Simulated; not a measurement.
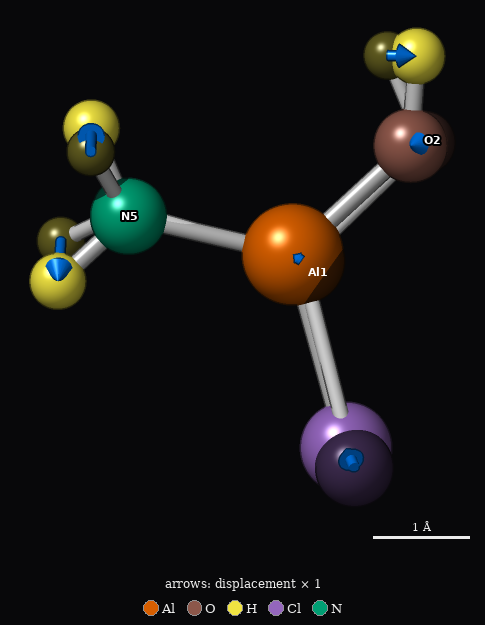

This is a relaxation of AlNH₃OCl. The starting structure is drawn faded, the final one solid; blue arrows show the displacements, at their true length. The two geometries are superimposed by the best rigid fit.

The picture is a ball-and-stick view, seen face on.

The run prepares the start of a later molecular dynamics calculation, from a guessed geometry.

Computed with RHF/def2-SVP. (no spin polarisation; force threshold 0.02 eV/Å; at most 40 steps)

**Describe the change and its energy.**

Over 10 geometry steps the energy falls by 27.0 kcal/mol. The largest force component goes from 2.8 to 0.0097 eV/Å. An H atom moves most after the best rigid fit: 0.82 Å. By element the largest moves are H 0.82 Å, Cl 0.39 Å, O 0.29 Å, Al 0.12 Å, N 0.07 Å. Some distances before and after: Al–N 1.920 → 1.756 Å, Al–Cl 2.230 → 2.100 Å, Al–O 1.780 → 1.675 Å, H–O 1.010 → 0.939 Å. Among the angles between lasting bonds that change: Al–O–H 109.5° → 136.7°, H–N–H 120.0° → 109.9°, Al–N–H 120.0° → 125.9°. Among other motions, groups turn about Al–N by about 65°.

Limits of the set-up: Hartree-Fock leaves out electron correlation.

Cost: the run behind this (7 atoms in its input) needed 16 s of wall time on one thread of Arm Neoverse V2, with a peak memory of 0.14 GiB. Launch command: `dft run input.yaml --threads 1 --pin off --max-ram 2048MiB --backend cpu --events-out ev --progress --plain --runs-dir out`. The host was shared with other jobs. The program was a development build.
